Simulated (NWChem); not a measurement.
**O₂ (charge −1): single-point calculation (part 1 of 3)**

O₂, charge −1, multiplicity 2, computed with HF/aug-cc-pVTZ, UHF (NWChem 7.3.0).

The run did not end well. The geometry is that of the parent species in another charge or spin state. The geometry comes from this level: PBE0-D4/def2-TZVP.

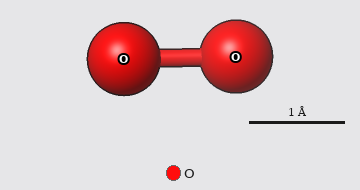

The structure (ball-and-stick view, seen at a tilt). Bond lengths as drawn: O–O 1.19 Å.

### What the run reported

| quantity | value |
| --- | --- |
| outcome | not converged |
| basis functions | 92 |
| hardware | 1 thread of Intel Xeon (Granite Rapids), 64 GiB of memory available, shared host |
| wall time | 93 s |
| peak memory | 0.1 GiB |

### What went wrong

The run did not converge. Its last values are not results. Notes on the run: scf energy failed.

### Input
```
start input
title "O2"
memory 2200 mb
charge -1

geometry units atomic noautosym nocenter noautoz
  O      0.96290995    -0.31152135     0.49595862
  O     -0.96290995     0.31152135    -0.49595862
end

basis spherical bse
  * library aug-cc-pVTZ
end

scf
  nopen 1
  uhf
  thresh 1e-08
  maxiter 80
  print medium
end

task scf energy
```

Launch command:
```bash
nwchem input.nw > input.out
```

### Log
```
Northwest Computational Chemistry Package (NWChem) 7.3.0
             --------------------------------------------------------

           Job information
           ---------------

    nwchem branch   = 7.3.0
    use scalapack   = T
    input           = input.nw
    prefix          = input.
    data base       = ./input.db
    status          = startup
    nproc           =        1

           Memory information
           ------------------

    heap     =     72089596 doubles =      550.0 Mbytes
    stack    =     72089601 doubles =      550.0 Mbytes
    global   =    144179200 doubles =     1100.0 Mbytes (distinct from heap & stack)
    total    =    288358397 doubles =     2200.0 Mbytes
    verify   = yes
    hardfail = no

           Directory information
           ---------------------

  0 permanent = .
  0 scratch   = .

                                NWChem Input Module
                                -------------------

                                        O2
                                        --

                             Geometry "geometry" -> ""
                             -------------------------

 Output coordinates in a.u. (scale by  1.000000000 to convert to a.u.)

  No.       Tag          Charge          X              Y              Z
 ---- ---------------- ---------- -------------- -------------- --------------
    1 O                    8.0000     0.96290995    -0.31152135     0.49595862
    2 O                    8.0000    -0.96290995     0.31152135    -0.49595862

      Atomic Mass
      -----------

      O                 15.994910

 Effective nuclear repulsion energy (a.u.)      28.3929930315

            Nuclear Dipole moment (a.u.)
            ----------------------------
        X                 Y               Z
 ---------------- ---------------- ----------------
     0.0000000000     0.0000000000     0.0000000000

            XYZ format geometry
            -------------------
     2
 geometry
 O                     0.50955004    -0.16485001     0.26245002
 O                    -0.50955004     0.16485001    -0.26245002

 ==============================================================================
                                internuclear distances
 ------------------------------------------------------------------------------
       center one      |      center two      | atomic units |       a.u.
 ------------------------------------------------------------------------------
    2 O                |   1 O                |     2.25408  |     2.25408
 ------------------------------------------------------------------------------
                         number of included internuclear distances:          1
 ==============================================================================

 Summary of "ao basis" -> "" (spherical)
 ------------------------------------------------------------------------------
       Tag                 Description            Shells   Functions and Types
 ---------------- ------------------------------  ------  ---------------------
 *                        aug-cc-pVTZ                 on all atoms

                      Basis "ao basis" -> "ao basis" (spherical)
                      -----
  [basis functions not shown]

 Summary of "ao basis" -> "ao basis" (spherical)
 ------------------------------------------------------------------------------
       Tag                 Description            Shells   Functions and Types
 ---------------- ------------------------------  ------  ---------------------
 O                        aug-cc-pVTZ               14       46   5s4p3d2f

                                 NWChem SCF Module
                                 -----------------

                                        O2

  ao basis        = "ao basis"
  functions       =    92
  atoms           =     2
  alpha electrons =     9
  beta  electrons =     8
  charge          =  -1.00
  wavefunction    = UHF
  input vectors   = atomic
  output vectors  = ./input.movecs
  use symmetry    = F
  symmetry adapt  = F

 Summary of "ao basis" -> "ao basis" (spherical)
 ------------------------------------------------------------------------------
       Tag                 Description            Shells   Functions and Types
 ---------------- ------------------------------  ------  ---------------------
 O                        aug-cc-pVTZ               14       46   5s4p3d2f

 Forming initial guess at       0.1s

      Superposition of Atomic Density Guess
      -------------------------------------

 Sum of atomic energies:        -149.56252499

 Renormalizing density from      16.00 to     17

      Non-variational initial energy
      ------------------------------

 Total energy =    -155.193424
 1-e energy   =    -279.141830
 2-e energy   =      95.555414
 HOMO         =       0.313941
 LUMO         =       0.313941

 Starting SCF solution at       0.2s

 ----------------------------------------------
         Quadratically convergent UHF

 Convergence threshold     :          1.000E-08
 Maximum no. of iterations :           80
 Integral*density screening:          1.000E-10
 ----------------------------------------------

              iter       energy          gnorm     gmax       time
             ----- ------------------- --------- --------- --------
                 1     -148.0172531131  3.01D+00  8.50D-01      0.8
                 2     -148.9833150787  1.30D+00  4.59D-01      2.0
  Setting level-shift to   2.47 to force positive preconditioner
                 3     -149.1338981650  7.98D-01  2.21D-01      3.4
  Setting level-shift to   2.44 to force positive preconditioner
                 4     -149.1666858017  3.60D-01  9.31D-02      4.5
  Setting level-shift to   2.32 to force positive preconditioner
                 5     -149.1769761423  3.03D-01  8.79D-02      5.5
  Setting level-shift to   2.33 to force positive preconditioner
                 6     -149.1810938905  1.73D-01  5.18D-02      6.6
  Setting level-shift to   2.29 to force positive preconditioner
                 7     -149.1832114346  1.72D-01  5.54D-02      7.6
  Setting level-shift to   2.29 to force positive preconditioner
                 8     -149.1843565818  1.01D-01  3.27D-02      8.7
  Setting level-shift to   2.27 to force positive preconditioner
                 9     -149.1850042904  1.02D-01  3.53D-02      9.8
  Setting level-shift to   2.27 to force positive preconditioner
                10     -149.1853751425  6.02D-02  2.06D-02     10.8
  Setting level-shift to   2.26 to force positive preconditioner
                11     -149.1855936926  6.26D-02  2.26D-02     11.9
  Setting level-shift to   2.26 to force positive preconditioner
                12     -149.1857248681  3.75D-02  1.34D-02     12.9
  Setting level-shift to   2.25 to force positive preconditioner
                13     -149.1858063960  4.00D-02  1.50D-02     14.0
  Setting level-shift to   2.25 to force positive preconditioner
                14     -149.1858583224  2.46D-02  9.04D-03     15.0
  Setting level-shift to   2.24 to force positive preconditioner
                15     -149.1858926906  2.71D-02  1.04D-02     16.1
  Setting level-shift to   2.24 to force positive preconditioner
                16     -149.1859160101  1.71D-02  6.44D-03     17.2
  Setting level-shift to   2.24 to force positive preconditioner
                17     -149.1859323825  1.94D-02  7.60D-03     18.2
  Setting level-shift to   2.24 to force positive preconditioner
                18     -149.1859441056  1.25D-02  4.79D-03     19.2
  Setting level-shift to   2.24 to force positive preconditioner
                19     -149.1859527065  1.44D-02  5.75D-03     20.3
  Setting level-shift to   2.24 to force positive preconditioner
                20     -149.1859590964  9.41D-03  3.67D-03     21.4
  Setting level-shift to   2.24 to force positive preconditioner
                21     -149.1859639138  1.10D-02  4.45D-03     22.4
  Setting level-shift to   2.24 to force positive preconditioner
                22     -149.1859675711  7.22D-03  2.85D-03     23.4
  Setting level-shift to   2.24 to force positive preconditioner
                23     -149.1859703699  8.51D-03  3.48D-03     24.5
  Setting level-shift to   2.24 to force positive preconditioner
                24     -149.1859725194  5.59D-03  2.24D-03     25.9
  Setting level-shift to   2.24 to force positive preconditioner
                25     -149.1859741771  6.61D-03  2.73D-03     27.3
  Setting level-shift to   2.24 to force positive preconditioner
                26     -149.1859754579  4.35D-03  1.76D-03     28.7
  Setting level-shift to   2.24 to force positive preconditioner
                27     -149.1859764494  5.15D-03  2.14D-03     29.9
  Setting level-shift to   2.24 to force positive preconditioner
                28     -149.1859772178  3.39D-03  1.38D-03     31.0
  Setting level-shift to   2.24 to force positive preconditioner
                29     -149.1859778140  4.02D-03  1.68D-03     32.0
  Setting level-shift to   2.24 to force positive preconditioner
                30     -149.1859782767  2.64D-03  1.08D-03     33.1
  Setting level-shift to   2.24 to force positive preconditioner
                31     -149.1859786360  3.14D-03  1.32D-03     34.2
  Setting level-shift to   2.24 to force positive preconditioner
                32     -149.1859789152  2.06D-03  8.50D-04     35.3
  Setting level-shift to   2.24 to force positive preconditioner
                33     -149.1859791321  2.45D-03  1.04D-03     36.4
  Setting level-shift to   2.24 to force positive preconditioner
                34     -149.1859793007  1.61D-03  6.66D-04     38.1
  Setting level-shift to   2.24 to force positive preconditioner
                35     -149.1859794318  1.91D-03  8.13D-04     39.8
  Setting level-shift to   2.24 to force positive preconditioner
                36     -149.1859795337  1.26D-03  5.22D-04     41.5
  Setting level-shift to   2.24 to force positive preconditioner
                37     -149.1859796129  1.49D-03  6.37D-04     43.2
  Setting level-shift to   2.24 to force positive preconditioner
                38     -149.1859796745  9.80D-04  4.09D-04     44.8
  Setting level-shift to   2.24 to force positive preconditioner
                39     -149.1859797225  1.16D-03  4.99D-04     45.9
  Setting level-shift to   2.24 to force positive preconditioner
                40     -149.1859797597  7.64D-04  3.20D-04     47.0
  Setting level-shift to   2.24 to force positive preconditioner
                41     -149.1859797887  9.08D-04  3.90D-04     48.2
  Setting level-shift to   2.24 to force positive preconditioner
                42     -149.1859798112  5.96D-04  2.50D-04     49.4
  Setting level-shift to   2.24 to force positive preconditioner
                43     -149.1859798288  7.08D-04  3.06D-04     50.5
  Setting level-shift to   2.24 to force positive preconditioner
                44     -149.1859798424  4.65D-04  1.95D-04     51.5
  Setting level-shift to   2.24 to force positive preconditioner
                45     -149.1859798530  5.52D-04  2.39D-04     52.6
  Setting level-shift to   2.24 to force positive preconditioner
                46     -149.1859798613  3.62D-04  1.53D-04     53.6
  Setting level-shift to   2.24 to force positive preconditioner
                47     -149.1859798677  4.31D-04  1.88D-04     54.6
  Setting level-shift to   2.24 to force positive preconditioner
                48     -149.1859798727  2.82D-04  1.20D-04     55.7
  Setting level-shift to   2.24 to force positive preconditioner
                49     -149.1859798766  3.36D-04  1.47D-04     57.0
  Setting level-shift to   2.24 to force positive preconditioner
                50     -149.1859798796  2.20D-04  9.38D-05     58.5
  Setting level-shift to   2.24 to force positive preconditioner
                51     -149.1859798820  2.62D-04  1.15D-04     59.8
  Setting level-shift to   2.24 to force positive preconditioner
                52     -149.1859798838  1.71D-04  7.34D-05     61.4
  Setting level-shift to   2.24 to force positive preconditioner
                53     -149.1859798852  2.04D-04  8.98D-05     62.8
  Setting level-shift to   2.24 to force positive preconditioner
                54     -149.1859798863  1.34D-04  5.74D-05     64.3
  Setting level-shift to   2.24 to force positive preconditioner
                55     -149.1859798872  1.59D-04  7.02D-05     65.8
  Setting level-shift to   2.24 to force positive preconditioner
                56     -149.1859798879  1.04D-04  4.48D-05     66.8
  Setting level-shift to   2.24 to force positive preconditioner
                57     -149.1859798884  1.24D-04  5.49D-05     67.8
  Setting level-shift to   2.24 to force positive preconditioner
                58     -149.1859798888  8.11D-05  3.50D-05     68.8
  Setting level-shift to   2.24 to force positive preconditioner
                59     -149.1859798891  7.36D-05  3.23D-05     69.9
  Setting level-shift to   2.24 to force positive preconditioner
                60     -149.1859798893  6.74D-05  2.93D-05     71.1
  Setting level-shift to   2.24 to force positive preconditioner
                61     -149.1859798895  7.13D-05  3.17D-05     72.1
  Setting level-shift to   2.24 to force positive preconditioner
                62     -149.1859798897  5.27D-05  2.30D-05     73.1
  Setting level-shift to   2.24 to force positive preconditioner
                63     -149.1859798898  5.58D-05  2.48D-05     74.1
  Setting level-shift to   2.24 to force positive preconditioner
                64     -149.1859798899  4.12D-05  1.80D-05     75.2
  Setting level-shift to   2.24 to force positive preconditioner
                65     -149.1859798899  3.74D-05  1.66D-05     76.2
  Setting level-shift to   2.24 to force positive preconditioner
                66     -149.1859798900  3.43D-05  1.51D-05     77.4
  Setting level-shift to   2.24 to force positive preconditioner
                67     -149.1859798900  3.11D-05  1.39D-05     78.5
  Setting level-shift to   2.24 to force positive preconditioner
                68     -149.1859798901  2.78D-05  1.23D-05     79.5
  Setting level-shift to   2.24 to force positive preconditioner
                69     -149.1859798901  2.44D-05  1.09D-05     80.6
  Setting level-shift to   2.24 to force positive preconditioner
                70     -149.1859798901  2.18D-05  9.64D-06     81.6
  Setting level-shift to   2.24 to force positive preconditioner
                71     -149.1859798901  1.91D-05  8.55D-06     82.6
  Setting level-shift to   2.24 to force positive preconditioner
                72     -149.1859798902  1.70D-05  7.56D-06     83.6
  Setting level-shift to   2.24 to force positive preconditioner
                73     -149.1859798902  1.50D-05  6.71D-06     84.6
  Setting level-shift to   2.24 to force positive preconditioner
                74     -149.1859798902  1.34D-05  5.94D-06     85.6
  Setting level-shift to   2.24 to force positive preconditioner
                75     -149.1859798902  1.17D-05  5.27D-06     86.7
  Setting level-shift to   2.24 to force positive preconditioner
                76     -149.1859798902  1.05D-05  4.66D-06     87.7
  Setting level-shift to   2.24 to force positive preconditioner
                77     -149.1859798902  9.19D-06  4.13D-06     88.9
  Setting level-shift to   2.24 to force positive preconditioner
                78     -149.1859798902  8.20D-06  3.66D-06     89.9
  Setting level-shift to   2.24 to force positive preconditioner
                79     -149.1859798902  7.20D-06  3.24D-06     91.0
  Setting level-shift to   2.24 to force positive preconditioner
                80     -149.1859798902  6.42D-06  2.87D-06     92.0

      Calculation failed to converge
      ------------------------------

       Final UHF  results
       ------------------

         Total SCF energy =   -149.185979890195
      One electron energy =   -260.844332991747
      Two electron energy =     83.265360070054
 Nuclear repulsion energy =     28.392993031497

                       Sz =      0.5000
                 Sz(Sz+1) =      0.7500
                      S^2 =      0.7802

        Time for solution =     91.8s

          Final alpha eigenvalues
          -----------------------

              1
    1  -20.8849
    2  -20.8838
    3   -1.7833
    4   -1.2045
    5   -0.9162
    6   -0.8178
    7   -0.7300
    8   -0.6204
    9    0.0889
   10   -0.0294
   11    0.2238
   12    0.2471
   13    0.2481
   14    0.3015
   15    0.3119
   16    0.3164
   17    0.3912
   18    0.5001
   19    0.6171

          Final beta eigenvalues
          ----------------------

              1
    1  -20.8539
    2  -20.8525
    3   -1.7119
    4   -1.0942
    5   -0.7833
    6   -0.7079
    7   -0.6547
    8    0.0970
    9   -0.0014
   10    0.0546
   11    0.2248
   12    0.2487
   13    0.2536
   14    0.2982
   15    0.3170
   16    0.3220
   17    0.4277
   18    0.5253
   19    0.6177

                    UHF Final Alpha Molecular Orbital Analysis
                    ------------------------------------------

 Vector    2  Occ=1.000000D+00  E=-2.088381D+01
              MO Center= -2.4D-11,  7.9D-12, -1.3D-11, r^2= 3.7D-01
   Bfn.  Coefficient  Atom+Function         Bfn.  Coefficient  Atom+Function
  ----- ------------  ---------------      ----- ------------  ---------------
     1      0.689053  1 O  s                 47     -0.689053  2 O  s

 Vector    3  Occ=1.000000D+00  E=-1.783332D+00
              MO Center= -1.3D-13,  6.7D-14, -8.3D-14, r^2= 4.6D-01
   Bfn.  Coefficient  Atom+Function         Bfn.  Coefficient  Atom+Function
  ----- ------------  ---------------      ----- ------------  ---------------
     3      0.384605  1 O  s                 49      0.384605  2 O  s
```
